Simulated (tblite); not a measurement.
# Run report: CH$_{3}$AlCl (charge +1), geometry relaxation

System: CH$_{3}$AlCl, charge +1, SMILES [CH3][Al]=[Cl+].
Method: GFN2-xTB geometry optimisation, gas phase (tblite 0.8.0).

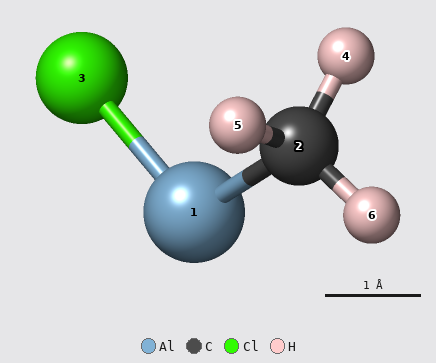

The structure as given in the input (ball-and-stick view, seen at a tilt; atoms are numbered from 1 in the order of the input). Sticks mark near contacts. Bond lengths as drawn: Al–C 1.92 Å, Al–Cl 2.12 Å and C–H 1.11 to 1.13 Å.

The input
```
{"job": {"kind": "relax", "xc": "GFN2-xTB", "basis": "xTB"}, "charge": 1, "multiplicity": 1}
Al    -0.058200     0.571700    -0.053700
C      1.659800    -0.102200    -0.588500
Cl    -0.307100     2.675400    -0.137800
H      2.047800     0.408100    -1.489400
H      2.404100     0.078700     0.245000
H      1.650900    -1.198400    -0.759100
```

The first line tells a small driver script what to run in tblite; the rest is the geometry in Å.

Run on 1 CPU thread, shared host.

Launched with:
```bash
OMP_NUM_THREADS=1 python <driver script> task.json out
```

Output
```
step      E/eV     max force
  0    -240.48960    3.653
  1    -240.77297    2.594
  2    -240.93974    2.718
  3    -241.04693    1.557
  4    -241.29658    1.629
  5    -241.48414    3.066
  6    -241.59305    2.268
  7    -241.73598    0.856
  8    -241.77292    0.777
  9    -241.88139    0.877
 10    -241.92820    0.861
 11    -241.98574    1.015
 12    -242.02533    0.820
 13    -242.07637    0.695
 14    -242.11012    0.657
 15    -242.13357    0.518
 16    -242.15054    0.429
 17    -242.15932    0.344
 18    -242.16872    0.218
 19    -242.17198    0.193
 20    -242.17420    0.135
 21    -242.17492    0.065
 22    -242.17518    0.058
 23    -242.17535    0.045
 24    -242.17551    0.045
 25    -242.17558    0.023
 26    -242.17559    0.005
```

Trajectory as extended XYZ (Å, eV, eV/Å), 27 frames, from step=0 to step=26
```
6
Properties=species:S:1:pos:R:3:forces:R:3 step=0 energy=-240.48960
Al   -0.0582    0.5717   -0.0537    0.2970   3.6130  -0.4460
C     1.6598   -0.1022   -0.5885    1.5900  -1.5740   0.3440
Cl   -0.3071    2.6754   -0.1378   -0.7110  -2.0510   0.4180
H     2.0478    0.4081   -1.4894   -0.5000  -0.0970   0.3490
H     2.4041    0.0787    0.2450   -0.7550  -0.0570  -0.5840
H     1.6509   -1.1984   -0.7591    0.0800   0.1650  -0.0800
6
Properties=species:S:1:pos:R:3:forces:R:3 step=1 energy=-240.77297
Al   -0.0539    0.6233   -0.0600    0.9230   2.3620  -0.5470
C     1.6825   -0.1246   -0.5836    0.4800  -0.6680   0.1020
Cl   -0.3173    2.6461   -0.1318   -0.8160  -1.1070   0.3720
H     2.0406    0.4067   -1.4844   -0.4100  -0.1450   0.3270
H     2.3933    0.0779    0.2366   -0.2720  -0.0270  -0.1180
H     1.6521   -1.1960   -0.7602    0.0950  -0.4150  -0.1360
6
Properties=species:S:1:pos:R:3:forces:R:3 step=2 energy=-240.93974
Al   -0.0205    0.7237   -0.0812    1.9060  -1.5010  -0.5530
C     1.7074   -0.1559   -0.5783   -0.7370   0.0980  -0.1660
Cl   -0.3492    2.5971   -0.1168   -1.3720   2.3290   0.2820
H     2.0239    0.4013   -1.4713   -0.1840  -0.1500   0.1280
H     2.3800    0.0766    0.2295    0.3180   0.0020   0.4450
H     1.6558   -1.2095   -0.7653    0.0700  -0.7780  -0.1370
6
Properties=species:S:1:pos:R:3:forces:R:3 step=3 energy=-241.04693
Al   -0.0020    0.7121   -0.0869    1.4250  -0.0610  -0.5080
C     1.7028   -0.1576   -0.5793   -0.4120  -0.1200  -0.0360
Cl   -0.3635    2.6186   -0.1136   -1.1370   1.0190   0.3060
H     2.0216    0.3998   -1.4698   -0.1560  -0.1410   0.0870
H     2.3819    0.0766    0.2329    0.1870  -0.0610   0.2650
H     1.6565   -1.2162   -0.7666    0.0920  -0.6360  -0.1150
6
Properties=species:S:1:pos:R:3:forces:R:3 step=4 energy=-241.29658
Al    0.0920    0.7451   -0.1240    0.2430   1.5940  -0.2310
C     1.7002   -0.1859   -0.5783    0.2220  -0.4510   0.1170
Cl   -0.4428    2.6629   -0.0899   -0.7490  -0.3800   0.2780
H     2.0033    0.3900   -1.4575    0.0730  -0.1740  -0.1110
H     2.3820    0.0736    0.2414    0.0840  -0.2710  -0.0270
H     1.6626   -1.2524   -0.7750    0.1250  -0.3180  -0.0250
6
Properties=species:S:1:pos:R:3:forces:R:3 step=5 energy=-241.48414
Al    0.2316    0.8363   -0.1828   -1.2830   2.7760   0.2260
C     1.7087   -0.2414   -0.5741    0.6100  -0.4630   0.1570
Cl   -0.5742    2.7137   -0.0491   -0.0330  -1.4260   0.0980
H     1.9765    0.3715   -1.4401    0.4390  -0.3070  -0.3490
H     2.3808    0.0637    0.2506    0.1510  -0.5430  -0.2160
H     1.6740   -1.3105   -0.7879    0.1160  -0.0380   0.0850
6
Properties=species:S:1:pos:R:3:forces:R:3 step=6 energy=-241.59305
Al    0.2604    0.8913   -0.1981   -0.9290   2.0610   0.1810
C     1.7172   -0.2623   -0.5722    0.1410   0.0540   0.1820
Cl   -0.6148    2.7179   -0.0359   -0.0080  -1.1650   0.0640
H     1.9731    0.3617   -1.4381    0.5180  -0.3870  -0.3500
H     2.3828    0.0545    0.2518    0.2130  -0.5850  -0.1950
H     1.6787   -1.3297   -0.7911    0.0650   0.0210   0.1180
6
Properties=species:S:1:pos:R:3:forces:R:3 step=7 energy=-241.73598
Al    0.2936    1.0072   -0.2192    0.2220  -0.0860  -0.0100
C     1.7241   -0.2836   -0.5651   -0.5680   0.6400   0.0050
Cl   -0.6808    2.7093   -0.0140   -0.4300   0.0290   0.1130
H     1.9811    0.3350   -1.4426    0.5730  -0.4740  -0.2680
H     2.3928    0.0254    0.2503    0.3100  -0.5250  -0.0770
H     1.6865   -1.3599   -0.7928   -0.1070   0.4150   0.2370
6
Properties=species:S:1:pos:R:3:forces:R:3 step=8 energy=-241.77292
Al    0.3138    1.0433   -0.2286    0.1900  -0.2680   0.0190
C     1.7190   -0.2845   -0.5630   -0.4680   0.6200  -0.0250
Cl   -0.7138    2.7109   -0.0037   -0.3790   0.0630   0.0930
H     1.9905    0.3195   -1.4471    0.5780  -0.4520  -0.2560
H     2.4002    0.0088    0.2493    0.2750  -0.4800  -0.0920
H     1.6877   -1.3648   -0.7904   -0.1950   0.5160   0.2620
6
Properties=species:S:1:pos:R:3:forces:R:3 step=9 energy=-241.88139
Al    0.3499    1.1389   -0.2440    0.2440  -0.7880   0.0290
C     1.6897   -0.2582   -0.5580    0.3790   0.3600  -0.1910
Cl   -0.8057    2.7035    0.0244   -0.3860   0.3170   0.0830
H     2.0482    0.2577   -1.4757    0.3700  -0.3240   0.0100
H     2.4337   -0.0601    0.2397   -0.0250  -0.1680  -0.1880
H     1.6815   -1.3486   -0.7699   -0.5820   0.6030   0.2580
6
Properties=species:S:1:pos:R:3:forces:R:3 step=10 energy=-241.92820
Al    0.3549    1.1520   -0.2436    0.0120  -0.4700   0.0670
C     1.6823   -0.2349   -0.5598    0.7760   0.0710  -0.2370
Cl   -0.8354    2.7005    0.0328   -0.2330   0.1340   0.0510
H     2.0806    0.2298   -1.4889    0.2570  -0.1970   0.0810
H     2.4469   -0.0892    0.2318   -0.0980   0.0200  -0.1600
H     1.6680   -1.3248   -0.7557   -0.7130   0.4410   0.1970
6
Properties=species:S:1:pos:R:3:forces:R:3 step=11 energy=-241.98574
Al    0.3392    1.1383   -0.2321   -0.0550  -0.0300   0.0280
C     1.6884   -0.1955   -0.5685    0.9520  -0.2840  -0.2070
Cl   -0.8528    2.6914    0.0369   -0.2210   0.0170   0.0670
H     2.1284    0.1966   -1.5051    0.1520   0.0210   0.0530
H     2.4606   -0.1198    0.2182   -0.0330   0.2620  -0.0030
H     1.6335   -1.2777   -0.7327   -0.7960   0.0130   0.0620
6
Properties=species:S:1:pos:R:3:forces:R:3 step=12 energy=-242.02533
Al    0.3445    1.1408   -0.2307   -0.3320   0.4450   0.0640
C     1.7088   -0.1766   -0.5778    0.6650  -0.3190  -0.1060
Cl   -0.8867    2.6906    0.0464    0.1020  -0.3920   0.0020
H     2.1643    0.1692   -1.5148    0.2000   0.1470  -0.1040
H     2.4712   -0.1401    0.2095    0.1520   0.3520   0.1650
H     1.5951   -1.2506   -0.7160   -0.7860  -0.2320  -0.0210
6
Properties=species:S:1:pos:R:3:forces:R:3 step=13 energy=-242.07637
Al    0.3331    1.1465   -0.2219    0.0380   0.3940  -0.0840
C     1.7457   -0.1452   -0.5932    0.1150  -0.4260   0.0000
Cl   -0.9238    2.6761    0.0570    0.0880  -0.4200   0.0220
H     2.2276    0.1305   -1.5350    0.1300   0.2180  -0.1230
H     2.4930   -0.1656    0.1994    0.2870   0.4260   0.2890
H     1.5217   -1.2091   -0.6897   -0.6590  -0.1930  -0.1050
6
Properties=species:S:1:pos:R:3:forces:R:3 step=14 energy=-242.11012
Al    0.3462    1.1736   -0.2254    0.0970   0.3510  -0.1160
C     1.7777   -0.1359   -0.6047   -0.2750  -0.4180   0.0930
Cl   -0.9725    2.6643    0.0723    0.3100  -0.5790  -0.0290
H     2.2773    0.0994   -1.5509    0.0310   0.1540  -0.0220
H     2.5160   -0.1809    0.1977    0.2310   0.3760   0.2050
H     1.4526   -1.1872   -0.6724   -0.3940   0.1170  -0.1310
6
Properties=species:S:1:pos:R:3:forces:R:3 step=15 energy=-242.13357
Al    0.3511    1.1789   -0.2285    0.2950   0.1080  -0.1560
C     1.7891   -0.1482   -0.6075   -0.4690  -0.0660   0.2100
Cl   -0.9727    2.6523    0.0738    0.2050  -0.4310  -0.0100
H     2.2844    0.1017   -1.5517    0.0390   0.0600  -0.0250
H     2.5234   -0.1671    0.2038    0.1410   0.2260   0.0870
H     1.4219   -1.1843   -0.6733   -0.2120   0.1030  -0.1070
6
Properties=species:S:1:pos:R:3:forces:R:3 step=16 energy=-242.15054
Al    0.3663    1.1907   -0.2367    0.3330  -0.1080  -0.1340
C     1.7877   -0.1623   -0.6037   -0.2170   0.3510   0.1160
Cl   -0.9729    2.6368    0.0761    0.1210  -0.2640  -0.0030
H     2.2873    0.1052   -1.5518   -0.0700  -0.0770   0.1700
H     2.5309   -0.1521    0.2106   -0.0570   0.0700  -0.0960
H     1.3981   -1.1851   -0.6779   -0.1110   0.0280  -0.0530
6
Properties=species:S:1:pos:R:3:forces:R:3 step=17 energy=-242.15932
Al    0.3757    1.1900   -0.2413    0.3000  -0.1280  -0.1090
C     1.7860   -0.1627   -0.6009   -0.1510   0.3000   0.0650
Cl   -0.9671    2.6236    0.0759    0.0420  -0.1570   0.0090
H     2.2878    0.1069   -1.5485   -0.0800  -0.1110   0.1730
H     2.5330   -0.1415    0.2121   -0.1100  -0.0140  -0.1290
H     1.3818   -1.1830   -0.6807   -0.0030   0.1100  -0.0100
6
Properties=species:S:1:pos:R:3:forces:R:3 step=18 energy=-242.16872
Al    0.3946    1.1927   -0.2496    0.0770  -0.0030  -0.0300
C     1.7801   -0.1558   -0.5966    0.0630   0.0750  -0.0470
Cl   -0.9656    2.6036    0.0779    0.0230  -0.0890   0.0040
H     2.2916    0.1016   -1.5432   -0.0950  -0.1080   0.1480
H     2.5354   -0.1346    0.2099   -0.1520  -0.0720  -0.1140
H     1.3613   -1.1742   -0.6820    0.0840   0.1970   0.0400
6
Properties=species:S:1:pos:R:3:forces:R:3 step=19 energy=-242.17198
Al    0.4013    1.1946   -0.2522    0.0020   0.0530  -0.0070
C     1.7785   -0.1488   -0.5963    0.1100  -0.0550  -0.0590
Cl   -0.9667    2.5942    0.0792    0.0000  -0.0490   0.0070
H     2.2951    0.0948   -1.5404   -0.0700  -0.0650   0.0660
H     2.5350   -0.1367    0.2062   -0.1150  -0.0580  -0.0490
H     1.3541   -1.1649   -0.6800    0.0730   0.1740   0.0400
6
Properties=species:S:1:pos:R:3:forces:R:3 step=20 energy=-242.17420
Al    0.4081    1.2021   -0.2548   -0.0450   0.0700   0.0070
C     1.7807   -0.1421   -0.5980    0.0840  -0.0980  -0.0410
Cl   -0.9750    2.5860    0.0825    0.0220  -0.0440   0.0010
H     2.3027    0.0835   -1.5397   -0.0430  -0.0170  -0.0180
H     2.5356   -0.1441    0.2019   -0.0560  -0.0220   0.0290
H     1.3452   -1.1521   -0.6753    0.0370   0.1110   0.0230
6
Properties=species:S:1:pos:R:3:forces:R:3 step=21 energy=-242.17492
Al    0.4098    1.2060   -0.2555   -0.0010   0.0200  -0.0050
C     1.7832   -0.1402   -0.5996    0.0360  -0.0370  -0.0070
Cl   -0.9784    2.5820    0.0839    0.0010  -0.0130   0.0050
H     2.3061    0.0780   -1.5402   -0.0190   0.0040  -0.0620
H     2.5353   -0.1479    0.2007   -0.0200  -0.0060   0.0610
H     1.3414   -1.1447   -0.6726    0.0030   0.0320   0.0070
6
Properties=species:S:1:pos:R:3:forces:R:3 step=22 energy=-242.17518
Al    0.4119    1.2094   -0.2565    0.0080   0.0000  -0.0070
C     1.7857   -0.1396   -0.6006    0.0100   0.0030  -0.0010
Cl   -0.9821    2.5796    0.0854    0.0130  -0.0150   0.0020
H     2.3090    0.0746   -1.5420   -0.0200   0.0040  -0.0520
H     2.5358   -0.1501    0.2012   -0.0130  -0.0020   0.0570
H     1.3370   -1.1406   -0.6709    0.0030   0.0100   0.0000
6
Properties=species:S:1:pos:R:3:forces:R:3 step=23 energy=-242.17535
Al    0.4128    1.2100   -0.2570    0.0230  -0.0190  -0.0100
C     1.7870   -0.1400   -0.6010   -0.0040   0.0430   0.0090
Cl   -0.9819    2.5781    0.0856    0.0020  -0.0020   0.0040
H     2.3085    0.0740   -1.5434   -0.0090   0.0010  -0.0440
H     2.5351   -0.1501    0.2029   -0.0080  -0.0030   0.0420
H     1.3359   -1.1388   -0.6706   -0.0040  -0.0200  -0.0020
6
Properties=species:S:1:pos:R:3:forces:R:3 step=24 energy=-242.17551
Al    0.4140    1.2102   -0.2576    0.0190  -0.0180  -0.0070
C     1.7883   -0.1396   -0.6012   -0.0070   0.0440   0.0040
Cl   -0.9819    2.5767    0.0860    0.0000   0.0020   0.0030
H     2.3079    0.0736   -1.5456   -0.0060  -0.0040  -0.0140
H     2.5342   -0.1502    0.2054   -0.0080  -0.0030   0.0160
H     1.3347   -1.1374   -0.6703    0.0010  -0.0210  -0.0020
6
Properties=species:S:1:pos:R:3:forces:R:3 step=25 energy=-242.17558
Al    0.4145    1.2095   -0.2580    0.0050  -0.0050  -0.0020
C     1.7883   -0.1392   -0.6011   -0.0030   0.0230   0.0000
Cl   -0.9809    2.5765    0.0859    0.0010   0.0010   0.0030
H     2.3063    0.0741   -1.5467    0.0020  -0.0050  -0.0010
H     2.5331   -0.1499    0.2070   -0.0050   0.0000   0.0010
H     1.3359   -1.1378   -0.6706    0.0010  -0.0140   0.0000
6
Properties=species:S:1:pos:R:3:forces:R:3 step=26 energy=-242.17559
Al    0.4144    1.2093   -0.2580    0.0000   0.0010  -0.0010
C     1.7882   -0.1388   -0.6011   -0.0010   0.0030  -0.0030
Cl   -0.9806    2.5767    0.0859    0.0000   0.0000   0.0030
H     2.3060    0.0742   -1.5469    0.0030  -0.0030   0.0020
H     2.5328   -0.1500    0.2072   -0.0040   0.0030  -0.0010
H     1.3366   -1.1382   -0.6706    0.0020  -0.0030   0.0000
```

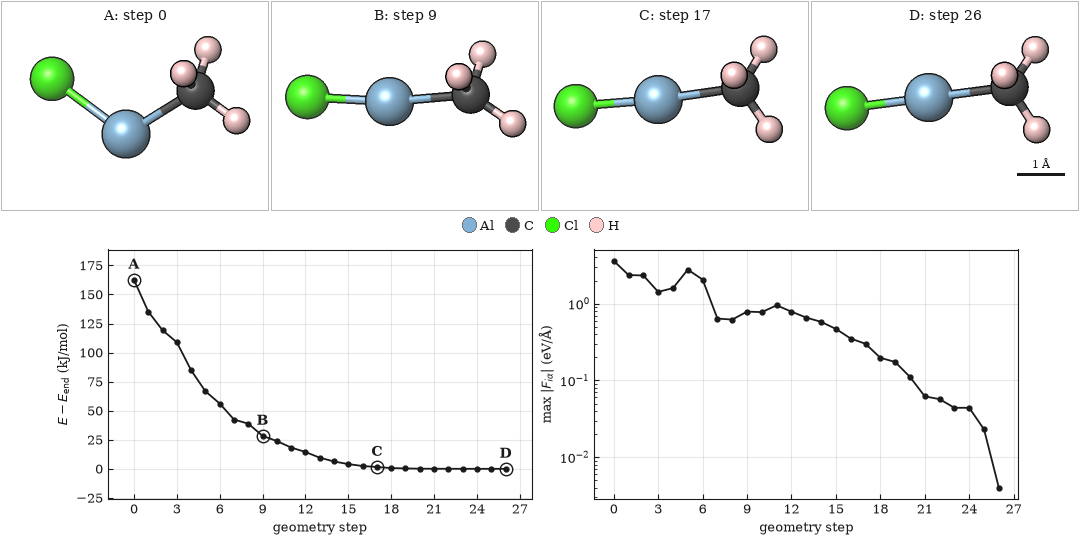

Frames of the relaxation (ball-and-stick view, seen at a tilt) above the curves, on which the letters mark them (steps are counted from 0).

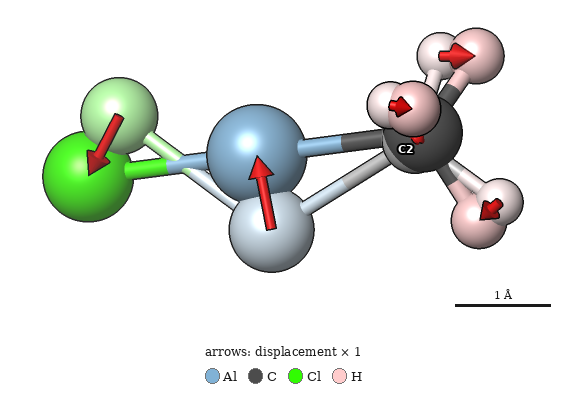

Start (faint) and end (solid) with the displacements as red arrows, at true length (ball-and-stick view, seen at a tilt). The two geometries are laid on each other by the best rigid fit. The largest move after the best rigid fit is that of Al1, 0.81 Å. Largest moves by element: Al 0.81 Å, Cl 0.74 Å, H 0.42 Å, C 0.14 Å. Among the contacts that change: Al1–Cl3 2.120 → 1.983 Å, Al1–C2 1.921 → 1.955 Å, C2–H5 1.132 → 1.099 Å, C2–H4 1.106 → 1.099 Å. Among the angles that change: C2–Al1–Cl3 116.2° → 179.9°, H5–C2–H6 106.0° → 108.4°. After 26 geometry steps the energy has fallen by 162.7 kJ/mol. The largest force component goes from 3.6 to 0.004 eV/Å. (Atoms are counted from 1 in the order of the input.)

Key numbers

| quantity | value |
| --- | --- |
| outcome | converged |
| total energy | −242.1756 eV |
| peak memory | 0.37 GiB |

Timing: a run of the GFN2-xTB geometry optimisation behind this (6 atoms in its input) took 0.15 s (wall time) on one thread of Arm Neoverse N1. The machine was shared with other jobs, which can slow a run.
